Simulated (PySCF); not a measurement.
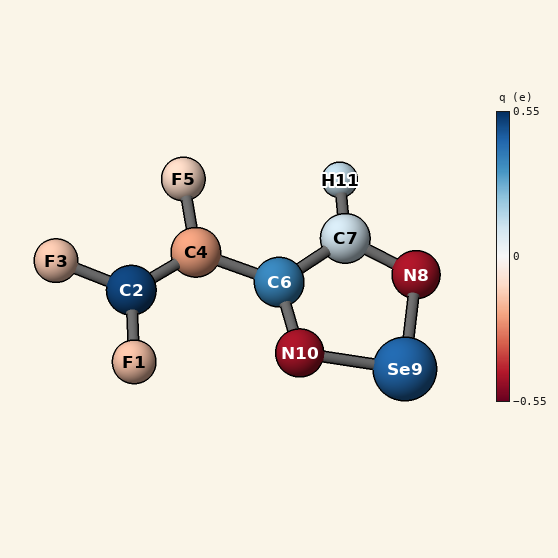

Atoms are coloured by their ESP-fitted charges. Computed geometry: GFN2-xTB optimisation. No frequency run is at hand to confirm it as a minimum. Properties computed with PBE0/pcSseg-1, gas phase (PySCF 2.14.0).

List the ESP-fitted charges.

| atom | value (e) |
| --- | --- |
| F1 | −0.16 |
| C2 | 0.50 |
| F3 | −0.14 |
| C4 | −0.22 |
| F5 | −0.11 |
| C6 | 0.36 |
| C7 | 0.10 |
| N8 | −0.44 |
| Se9 | 0.43 |
| N10 | −0.45 |
| H11 | 0.13 |

The geometry is semi-empirical. Around Se such bond lengths and angles can be off by a tenth of an ångström or more and by several degrees, and values that hang on the shape move with them.

The PBE0/pcSseg-1 NMR shielding run behind this (11 atoms in its input) took 1.8 min of wall time on one thread of Intel Xeon at 2.5 GHz, with a peak memory of 1 GiB. The host was shared with other jobs, which can slow a run.
